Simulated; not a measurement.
# How KHgClF2 (model structure) absorbs and reflects light

Wanted: where KHgClF2 (model structure) starts to absorb, how strongly, and its refractive index. The structure is a model built here, which may or may not match a known phase. It was built so: 1 of the 3 F atoms of the cell replaced by Cl in the Cmmm structure of KHgF3.

Method: DFT, PBE, plane-wave PAW, default files, scalar-relativistic, independent-particle optical response without local fields.

## 1. The starting structure

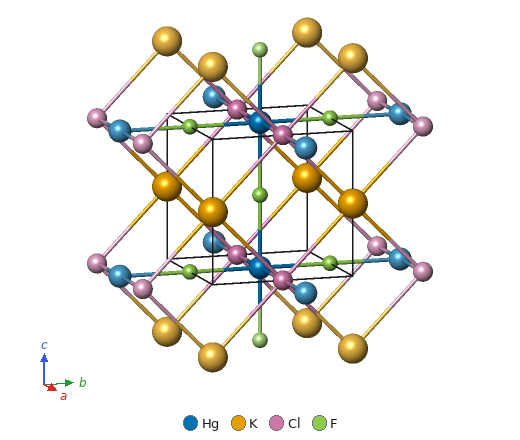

Start, viewed slightly off an axis; mercury blue, potassium orange, chlorine pink, fluorine green. Some periodic images of atoms are drawn too.

## 2. Relaxation

Spectra hang on bond lengths, so the cell is first brought to its minimum.

This step: DFT, PBE, plane-wave PAW, default files, scalar-relativistic, relaxation.

input.yaml reads:

```yaml
crystal:
  lattice:
    - [3.34812253, -3.39132411, 0.0]
    - [3.34812253, 3.39132411, 0.0]
    - [0.0, 0.0, 4.75757411]
  atoms:
    - { symbol: Hg, position: [0.5, 0.5, 0.0] }
    - { symbol: K, position: [0.0, 0.0, 0.5] }
    - { symbol: Cl, position: [0.0, 0.5, 0.0] }
    - { symbol: F, position: [0.5, 0.0, 0.0] }
    - { symbol: F, position: [0.5, 0.5, 0.5] }
kpoints:
  mp_grid: { grid: [5, 5, 5] }
scf:
  occupations: { method: fermi_dirac, width: 0.05 }
hamiltonian:
  xc: pbe
  pseudopotentials: { kind: paw }
output:
  forces: true
  stress: true
relax:
  f_tol: 0.02
  max_steps: 50
  cell: {}
```

Run with:

```
> dft run input.yaml --threads 2 --pin off --max-ram 5120MiB --backend cpu --events-out ev --progress --plain --runs-dir out
```

Numbers of over 12 decimals in the logs are rounded to 6 here.

What it wrote:

```text
Engine: dft, x86_64-unknown-linux-gnu
Pseudopotentials: kind: paw
Pseudopotential: Hg, paw, valence charge 20, recommended cutoff 420 eV (normal), Hg.paw
Pseudopotential: K, paw, valence charge 9, recommended cutoff 420 eV (normal), K.paw
Pseudopotential: Cl, paw, valence charge 7, recommended cutoff 420 eV (normal), Cl.paw
Pseudopotential: F, paw, valence charge 7, recommended cutoff 420 eV (normal), F.paw
Functional definition: PBE
  parameter kappa = 0.804
  parameter beta = 0.066725
  exchange = pbe_x(kappa = kappa, mu = beta*pi^2/3)
  correlation = pbe_c(beta = beta)
Crystal: 5 atoms, lattice volume = 108.040 Å³
Basis set: ecut = 420 eV, 2103 PW (Γ), exchange–correlation on 64×64×64 points (8 copies of the dense FFT grid, shifted against one another)
Bands: 30, of which v1, the nominal top of the filled ones, is band 25 counted from 1 (24 counted from 0)
Symmetry: 4 space group operations
Space group: P2/m (ITA 10), of the structure as read, at distance tolerance 4.8e-5 Å
k-points: 39 of 125
Non-local potential: Hg, projectors of the file, l = 0: 3, l = 1: 2, l = 2: 2, l = 3: 1
Non-local potential: K, projectors of the file, l = 0: 3, l = 1: 2, l = 2: 2
Non-local potential: Cl, projectors of the file, l = 0: 2, l = 1: 2, l = 2: 2
Non-local potential: F, projectors of the file, l = 0: 2, l = 1: 2, l = 2: 1
PAW form: soft (Blöchl's): semilocal exchange-correlation on the pseudo side does not see the compensation charge
PAW one-centre angular grid: Hg, 590 points (default); XC on 64 Gauss nodes
PAW one-centre angular grid: K, 110 points (default); XC on 64 Gauss nodes
PAW one-centre angular grid: Cl, 110 points (default); XC on 64 Gauss nodes
PAW one-centre angular grid: F, 110 points (default); XC on 64 Gauss nodes
Initial density: superposition of atomic densities (neutral atoms: chi_scale 0, normalization atom), corrected by the library's trained network
Initial wavefunctions: pseudopotential atomic-orbital guess
Functional: x = pbe(κ = 0.804, μ = 0.219515), c = pbe(β = 0.066725)
SCF iter   1: F=—  HF=-18049.861740 eV  |F-HF|=—  |Δ(HF+E_count)|=         —  Δρ=1.74e-3  dr2=4.25e-3  ethr=1.77e-3  ⟨swp⟩=6.5  Hψ=5212  notcnv=0
preconditioner: auto → Resta (q_TF=auto, 2.400 Å⁻¹)  ε∞=3.8  [insulator: Δε(μ)=0.307 eV  Ē_g=13.590 eV  σ=0.050 eV  W_gap=0.86  n_scr=26 (ndim 8)  ℏωp=22.6 eV  f_vac=0.177  D(μ)=0.07/eV (n_scr^D=0)  ε∞_Penn≈3.8]
SCF iter   2: F=—  HF=-18049.862384 eV  |F-HF|=—  |Δ(HF+E_count)|=   6.45e-4  Δρ=1.03e-3  dr2=1.28e-3  ethr=8.50e-6  ⟨swp⟩=2.2  Hψ=2242  notcnv=0  defer=2
SCF iter   3: F=—  HF=-18049.862165 eV  |F-HF|=—  |Δ(HF+E_count)|=   2.19e-4  Δρ=5.22e-4  dr2=4.19e-4  ethr=2.56e-6  ⟨swp⟩=2.2  Hψ=1666  notcnv=0  defer=2
SCF iter   4: F=—  HF=-18049.862071 eV  |F-HF|=—  |Δ(HF+E_count)|=   9.45e-5  Δρ=1.21e-4  dr2=3.75e-5  ethr=8.38e-7  ⟨swp⟩=2.1  Hψ=1613  notcnv=0  defer=4
SCF iter   5: F=—  HF=-18049.862478 eV  |F-HF|=—  |Δ(HF+E_count)|=   4.07e-4  Δρ=4.24e-5  dr2=3.80e-6  ethr=7.50e-8  ⟨swp⟩=2.2  Hψ=1862  notcnv=0  defer=3
SCF iter   6: F=—  HF=-18049.862478 eV  |F-HF|=—  |Δ(HF+E_count)|=   1.62e-7  Δρ=1.53e-5  dr2=1.97e-7  ethr=7.60e-9  ⟨swp⟩=2.0  Hψ=1702  notcnv=0  defer=3
SCF iter   7: F=—  HF=-18049.862478 eV  |F-HF|=—  |Δ(HF+E_count)|=   1.35e-7  Δρ=1.88e-5  dr2=2.52e-7  ethr=2.00e-10  ⟨swp⟩=4.9  Hψ=4144  notcnv=0
SCF iter   8: F=-18049.862478 eV  HF=-18049.862478 eV  |F-HF|=1.61e-8  |Δ(HF+E_count)|=   4.76e-8  Δρ=5.17e-6  dr2=2.00e-8  ethr=2.00e-10  ⟨swp⟩=3.0  Hψ=4372  notcnv=0
SCF 1 converged in 8 iterations: F = -18049.862478 eV  dr2 = 2.00e-8
  greatest PAW one-centre occupation: 1.000 electrons in one spin orbital (limit 2), on the Hg atom at site 0 (counted from 0), in its partial waves of l = 1
relax step   1: F+E_penalty+E_count = -18049.86247824 eV  Δ(F+E_penalty+E_count) = +0.000e0 eV  max|allowed force component| = 5.264e-28 eV/Å  Δτ_max = 0.0000 Å  P = +2.772 GPa  Ω = 108.040 Å³  (8 SCF iters, dr2 threshold 1.00e-7 eV, accepted)
Crystal: 5 atoms, lattice volume = 111.900 Å³
Basis set: ecut = 420 eV, 2181 PW (Γ), exchange–correlation on 64×64×64 points (8 copies of the dense FFT grid, shifted against one another)
Initial density: handed on by an earlier stage of this run
Initial wavefunctions: those handed on with the density
iter 1 solved again at ethr=1.79e-5 eV; its pass at ethr=3.10e-3 eV (dr2=8.95e-3 eV) is discarded
SCF iter   1: F=—  HF=-18050.022150 eV  |F-HF|=—  |Δ(HF+E_count)|=         —  Δρ=3.04e-3  dr2=8.56e-3  ethr=1.79e-5  ⟨swp⟩=2.1  Hψ=6572  notcnv=0
preconditioner: auto → Resta (q_TF=auto, 2.386 Å⁻¹)  ε∞=3.7  [insulator: Δε(μ)=0.375 eV  Ē_g=13.437 eV  σ=0.050 eV  W_gap=0.92  n_scr=26 (ndim 8)  ℏωp=22.2 eV  f_vac=0.190  D(μ)=0.04/eV (n_scr^D=0)  ε∞_Penn≈3.7]
SCF iter   2: F=—  HF=-18050.020225 eV  |F-HF|=—  |Δ(HF+E_count)|=   1.92e-3  Δρ=1.64e-3  dr2=2.47e-3  ethr=1.71e-5  ⟨swp⟩=2.7  Hψ=1833  notcnv=0
SCF iter   3: F=—  HF=-18050.019784 eV  |F-HF|=—  |Δ(HF+E_count)|=   4.41e-4  Δρ=1.01e-3  dr2=8.63e-4  ethr=4.94e-6  ⟨swp⟩=2.4  Hψ=1866  notcnv=0
SCF iter   4: F=—  HF=-18050.019611 eV  |F-HF|=—  |Δ(HF+E_count)|=   1.73e-4  Δρ=2.37e-4  dr2=7.99e-5  ethr=1.73e-6  ⟨swp⟩=2.0  Hψ=1948  notcnv=0
SCF iter   5: F=—  HF=-18050.020277 eV  |F-HF|=—  |Δ(HF+E_count)|=   6.66e-4  Δρ=7.33e-5  dr2=7.71e-6  ethr=1.60e-7  ⟨swp⟩=2.0  Hψ=1657  notcnv=0
SCF iter   6: F=—  HF=-18050.020280 eV  |F-HF|=—  |Δ(HF+E_count)|=   2.66e-6  Δρ=2.31e-5  dr2=6.26e-7  ethr=1.54e-8  ⟨swp⟩=2.1  Hψ=1822  notcnv=0
SCF iter   7: F=-18050.020280 eV  HF=-18050.020280 eV  |F-HF|=5.42e-8  |Δ(HF+E_count)|=   3.33e-7  Δρ=1.74e-5  dr2=2.67e-7  ethr=1.00e-9  ⟨swp⟩=4.1  Hψ=3804  notcnv=0
SCF 2 converged in 7 iterations: F = -18050.020280 eV  dr2 = 2.67e-7
  greatest PAW one-centre occupation: 1.000 electrons in one spin orbital (limit 2), on the Hg atom at site 0 (counted from 0), in its partial waves of l = 0
relax step   2: F+E_penalty+E_count = -18050.02027981 eV  Δ(F+E_penalty+E_count) = -1.578e-1 eV  max|allowed force component| = 1.717e-28 eV/Å  Δτ_max = 0.0000 Å  P = +0.434 GPa  Ω = 111.900 Å³  energy of the carried Pulay correction = -6.165e-3 eV  (7 SCF iters, dr2 threshold 5.00e-7 eV, accepted)
Crystal: 5 atoms, lattice volume = 111.695 Å³
Basis set: ecut = 420 eV, 2177 PW (Γ), exchange–correlation on 64×64×64 points (8 copies of the dense FFT grid, shifted against one another)
iter 1 solved again at ethr=4.40e-5 eV; its pass at ethr=3.10e-3 eV (dr2=2.20e-2 eV) is discarded
SCF iter   1: F=—  HF=-18050.094220 eV  |F-HF|=—  |Δ(HF+E_count)|=         —  Δρ=3.95e-3  dr2=2.22e-2  ethr=4.40e-5  ⟨swp⟩=2.5  Hψ=6520  notcnv=0
preconditioner: auto → Resta (q_TF=auto, 2.386 Å⁻¹)  ε∞=3.7  [insulator: Δε(μ)=0.498 eV  Ē_g=13.402 eV  σ=0.050 eV  W_gap=0.97  n_scr=26 (ndim 8)  ℏωp=22.2 eV  f_vac=0.193  D(μ)=0.02/eV (n_scr^D=0)  ε∞_Penn≈3.7]
SCF iter   2: F=—  HF=-18050.088960 eV  |F-HF|=—  |Δ(HF+E_count)|=   5.26e-3  Δρ=2.21e-3  dr2=4.84e-3  ethr=4.40e-5  ⟨swp⟩=2.0  Hψ=1573  notcnv=0
SCF iter   3: F=—  HF=-18050.087812 eV  |F-HF|=—  |Δ(HF+E_count)|=   1.15e-3  Δρ=9.13e-4  dr2=1.83e-3  ethr=9.68e-6  ⟨swp⟩=2.0  Hψ=1790  notcnv=0
SCF iter   4: F=—  HF=-18050.087302 eV  |F-HF|=—  |Δ(HF+E_count)|=   5.09e-4  Δρ=3.17e-4  dr2=1.67e-4  ethr=3.65e-6  ⟨swp⟩=2.3  Hψ=1665  notcnv=0
SCF iter   5: F=—  HF=-18050.087968 eV  |F-HF|=—  |Δ(HF+E_count)|=   6.66e-4  Δρ=8.60e-5  dr2=1.25e-5  ethr=3.34e-7  ⟨swp⟩=2.2  Hψ=1845  notcnv=0
SCF iter   6: F=—  HF=-18050.087973 eV  |F-HF|=—  |Δ(HF+E_count)|=   5.05e-6  Δρ=7.24e-5  dr2=4.22e-6  ethr=2.49e-8  ⟨swp⟩=2.0  Hψ=1892  notcnv=0
SCF iter   7: F=—  HF=-18050.087973 eV  |F-HF|=—  |Δ(HF+E_count)|=   3.86e-8  Δρ=3.89e-5  dr2=1.23e-6  ethr=8.44e-9  ⟨swp⟩=2.0  Hψ=1946  notcnv=0
SCF iter   8: F=-18050.087973 eV  HF=-18050.087973 eV  |F-HF|=3.20e-8  |Δ(HF+E_count)|=   2.73e-7  Δρ=1.19e-5  dr2=1.33e-7  ethr=1.00e-9  ⟨swp⟩=4.0  Hψ=3602  notcnv=0
SCF 3 converged in 8 iterations: F = -18050.087973 eV  dr2 = 1.33e-7
relax step   3: F+E_penalty+E_count = -18050.08797319 eV  Δ(F+E_penalty+E_count) = -6.769e-2 eV  max|allowed force component| = 0.000e0 eV/Å  Δτ_max = 0.0000 Å  P = +0.184 GPa  Ω = 111.695 Å³  energy of the carried Pulay correction = -6.430e-3 eV  (8 SCF iters, dr2 threshold 5.00e-7 eV, accepted)
[... from here on, the SCF cycles and remarks between the steps are left out ...]
relax step   4: F+E_penalty+E_count = -18050.09517646 eV  Δ(F+E_penalty+E_count) = -7.203e-3 eV  max|allowed force component| = 6.508e-31 eV/Å  Δτ_max = 0.0000 Å  P = +0.105 GPa  Ω = 111.714 Å³  energy of the carried Pulay correction = -6.700e-3 eV  (6 SCF iters, dr2 threshold 5.00e-7 eV, accepted)
relax step   5: F+E_penalty+E_count = -18050.09484629 eV  Δ(F+E_penalty+E_count) = +3.302e-4 eV  max|allowed force component| = 1.720e-28 eV/Å  Δτ_max = 0.0000 Å  P = -0.032 GPa  Ω = 112.015 Å³  energy of the carried Pulay correction = -7.163e-3 eV  (5 SCF iters, dr2 threshold 9.39e-8 eV, accepted)
relax step   6: F+E_penalty+E_count = -18050.12567090 eV  Δ(F+E_penalty+E_count) = -3.082e-2 eV  max|allowed force component| = 1.515e-28 eV/Å  Δτ_max = 0.0000 Å  P = +0.371 GPa  Ω = 112.015 Å³  stress off target by 1.01e0 GPa  SCF on the basis re-selected at this cell (its energy is not comparable with the rows above)  (9 SCF iters)
relax step   7: F+E_penalty+E_count = -18050.12998518 eV  Δ(F+E_penalty+E_count) = -4.314e-3 eV  max|allowed force component| = 0.000e0 eV/Å  Δτ_max = 0.0000 Å  P = +0.123 GPa  Ω = 112.796 Å³  energy of the carried Pulay correction = -1.354e-3 eV  (6 SCF iters, dr2 threshold 5.00e-7 eV, accepted)
relax step   8: F+E_penalty+E_count = -18050.12981610 eV  Δ(F+E_penalty+E_count) = +1.691e-4 eV  max|allowed force component| = 3.345e-28 eV/Å  Δτ_max = 0.0000 Å  P = -0.004 GPa  Ω = 113.202 Å³  energy of the carried Pulay correction = -2.058e-3 eV  (5 SCF iters, dr2 threshold 2.19e-7 eV, accepted)
relax step   9: F+E_penalty+E_count = -18050.13233848 eV  Δ(F+E_penalty+E_count) = -2.522e-3 eV  max|allowed force component| = 3.130e-28 eV/Å  Δτ_max = 0.0000 Å  P = +0.013 GPa  Ω = 113.202 Å³  stress off target by 8.95e-2 GPa  SCF on the basis re-selected at this cell (its energy is not comparable with the rows above)  (8 SCF iters)
relax step  10: F+E_penalty+E_count = -18050.13229130 eV  Δ(F+E_penalty+E_count) = +4.718e-5 eV  max|allowed force component| = 0.000e0 eV/Å  Δτ_max = 0.0000 Å  P = +0.002 GPa  Ω = 113.268 Å³  energy of the carried Pulay correction = -1.262e-4 eV  (6 SCF iters, dr2 threshold 2.00e-8 eV, accepted)
iter 1 solved again at ethr=2.08e-7 eV; its pass at ethr=3.10e-3 eV (dr2=1.04e-4 eV) is discarded
SCF iter   1: F=—  HF=-18050.131914 eV  |F-HF|=—  |Δ(HF+E_count)|=         —  Δρ=6.93e-5  dr2=1.70e-7  ethr=2.08e-7  ⟨swp⟩=3.0  Hψ=7926  notcnv=0
preconditioner: auto → Resta (q_TF=auto, 2.381 Å⁻¹)  ε∞=3.7  [insulator: Δε(μ)=0.583 eV  Ē_g=13.375 eV  σ=0.050 eV  W_gap=0.98  n_scr=28 (ndim 8)  ℏωp=22.1 eV  f_vac=0.196  D(μ)=0.01/eV (n_scr^D=0)  ε∞_Penn≈3.7]
SCF iter   2: F=—  HF=-18050.132303 eV  |F-HF|=—  |Δ(HF+E_count)|=   3.90e-4  Δρ=3.48e-5  dr2=4.63e-8  ethr=3.41e-10  ⟨swp⟩=3.0  Hψ=2600  notcnv=0
SCF iter   3: F=—  HF=-18050.132356 eV  |F-HF|=—  |Δ(HF+E_count)|=   5.28e-5  Δρ=1.49e-5  dr2=8.39e-9  ethr=9.26e-11  ⟨swp⟩=2.0  Hψ=1866  notcnv=0
SCF iter   4: F=—  HF=-18050.132368 eV  |F-HF|=—  |Δ(HF+E_count)|=   1.17e-5  Δρ=1.87e-6  dr2=2.22e-9  ethr=1.68e-11  ⟨swp⟩=2.0  Hψ=1990  notcnv=0
SCF iter   5: F=—  HF=-18050.132368 eV  |F-HF|=—  |Δ(HF+E_count)|=   2.74e-8  Δρ=3.09e-7  dr2=1.25e-10  ethr=4.43e-12  ⟨swp⟩=2.1  Hψ=1944  notcnv=0
SCF iter   6: F=-18050.132368 eV  HF=-18050.132368 eV  |F-HF|=1.13e-10  |Δ(HF+E_count)|=  2.18e-10  Δρ=1.16e-7  dr2=2.99e-11  ethr=1.00e-12  ⟨swp⟩=4.0  Hψ=3858  notcnv=0
SCF 11 converged in 6 iterations: F = -18050.132368 eV  dr2 = 2.99e-11
relax step  11: F+E_penalty+E_count = -18050.13236793 eV  Δ(F+E_penalty+E_count) = -7.663e-5 eV  max|allowed force component| = 0.000e0 eV/Å  Δτ_max = 0.0000 Å  P = +0.003 GPa  Ω = 113.268 Å³  stress off target by 1.36e-2 GPa  SCF on the basis re-selected at this cell (its energy is not comparable with the rows above)  (6 SCF iters)
basis re-selected at this cell: Δ(F+E_penalty+E_count) = -7.663e-5 eV, ΔP = +0.001 GPa vs the last step (what re-selecting the basis moved, of the pressure what is left beyond the Pulay correction that the steps carried, after the strain that the cell walked since its last selection, with what the two solves' SCF thresholds leave and, on support functions, any second-order correction that the steps lacked; it is no measure of the basis error at this ecutwfc). This SCF's stress stands 1.36e-2 GPa from its target on what of the cell is left free (relax.cell.stress_tol is 5.00e-2 GPa) and its largest allowed force component is 0.00e0 eV/Å (relax.f_tol is 2.00e-2 eV/Å): [rest of the remark cut]
SCF converged after 6 iterations
Free energy (F): -18050.132368 eV
Harris-Foulkes:  -18050.132368 eV  (|F-HF|=1.13e-10)
Internal energy: -18050.132171 eV  (E = F + TS)
E sigma→0 (E₀):  -18050.132269 eV
Entropy (-TS):   -0.000197 eV (-0.039 meV/atom)
Fermi energy:    3.731143 eV
--- Per-component energies (eV) ---
  E_band       = -742.568803
  E_kinetic    = 1427.058519
  E_local      = -6068.625466  (includes V_loc(G=0)·N_el)
  E_nonlocal   = 264.263030
  E_hartree    = 2491.278522
  E_xc         = -620.105512
  E_vxc        = -750.715578  (∫ρ·V_xc dr)
  E_paw        = -11786.184818  (= ΣΔE_a)
  E_vpaw       = -597.111649  (= ΣTr[D̂ρ^β])
  E_aug_tail   = 0.005210  (compensation charges beyond the density's cutoff)
  E_ewald      = -3757.821657
  E_smearing   = -0.000197  (= −TS)
  E_closure    = -0.000000  (closes the sum)
  Σ components = -18050.132368   (vs F -18050.132368, Δ=0.00e0)
--- Forces (eV/Å), atoms counted from 1 ---
  atom   1  Hg     0.00000000     0.00000000     0.00000000
  atom   2  K      0.00000000     0.00000000     0.00000000
  atom   3  Cl     0.00000000     0.00000000     0.00000000
  atom   4  F      0.00000000     0.00000000     0.00000000
  atom   5  F      0.00000000     0.00000000     0.00000000
  max |Σ_I F_I| component: 0.00e0 eV/Å
--- Stress (GPa, compression-positive) ---
        0.006778      -0.008120       0.000000
       -0.008120       0.003994       0.000000
        0.000000       0.000000      -0.002753
  P = ⅓ Tr σ = 0.0027 GPa (0.027 kbar)
--- Relaxed structure (8 steps of the walk, 8 accepted, 3 SCFs on fresh bases) ---
  F+E_penalty+E_count = -18050.13236793 eV   max|allowed force component| = 0.000e0 eV/Å   (the final SCF, on the basis selected at the relaxed cell)
  cell:  # Å, volume = 113.2684 Å³
    - [3.761780, -3.759170, 0]
    - [3.261444, 3.265208, 0]
    - [0, 0, 4.615042]
  atoms:
    - { symbol: Hg, position: [0.5, 0.500000, 0] }
    - { symbol: K, position: [0, 0, 0.5] }
    - { symbol: Cl, position: [0, 0.5, 0] }
    - { symbol: F, position: [0.5, 5.551115123125783e-17, 0] }
    - { symbol: F, position: [0.5, 0.500000, 0.5] }
```

Elapsed: 64 s, on 2 threads of AMD EPYC 7571, shared host; peak memory 0.52 GiB.

The steps of the relaxation:

```
step  energy less that of the first step (eV)  largest force component (eV/Å)  pressure (GPa)  volume (Å³)
   1                                   0.0000                          0.0000            2.77       108.04
   2                                  -0.1578                          0.0000            0.43       111.90
   3                                  -0.2255                          0.0000            0.18       111.70
   4                                  -0.2327                          0.0000            0.11       111.71
   5                                  -0.2324                          0.0000           -0.03       112.01
  6*                                  -0.2632                          0.0000            0.37       112.01
   7                                  -0.2675                          0.0000            0.12       112.80
   8                                  -0.2673                          0.0000            0.00       113.20
  9*                                  -0.2699                          0.0000            0.01       113.20
  10                                  -0.2698                          0.0000            0.00       113.27
 11*                                  -0.2699                          0.0000            0.00       113.27
```

Relaxation steps marked * repeat the geometry before them on a plane-wave basis chosen anew for their cell, so energy and pressure can jump there.

The run keeps the 4 symmetry operations that it works with, so distortions that break them were not tested.

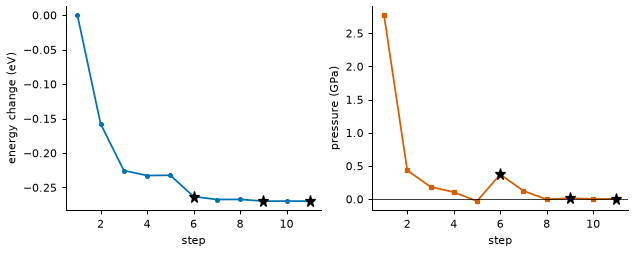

Energy and pressure along the relaxation. Stars mark steps on a basis chosen anew.

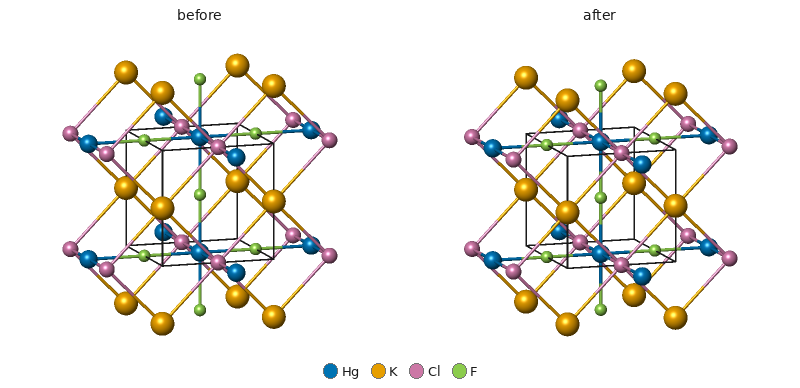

Before and after, at one scale.

```
     cell as run  before  after   change
           a (Å)   4.766  5.318  +11.6 %
           b (Å)   4.766  4.615   -3.2 %
           c (Å)   4.758  4.615   -3.0 %
           γ (°)   90.73  90.01   -0.8 %
volume (Å³/atom)   21.61  22.65   +4.8 %
```

The relaxed structure:

```xyz
5
Lattice="3.7618 -3.7592 0.0000 3.2614 3.2652 0.0000 0.0000 0.0000 4.6150" Properties=species:S:1:pos:R:3 pbc="T T T"
Hg    3.5116   -0.2470    0.0000
K     0.0000    0.0000    2.3075
Cl    1.6307    1.6326    0.0000
F     1.8809   -1.8796    0.0000
F     3.5116   -0.2470    2.3075
```

The relaxation ends with a pressure of 0.00 GPa.

(Continued in part 2 of 2.)

[Logs are printed without paths, hosts, clocks, repeated set-up lines and the standing remarks that a program may print on its own settings, such as how far it seeks lower states.]

[Hosts, paths, dates, database ids (printed as entryN), source tags and the programs' standing remarks are cut or masked in the printed files.]
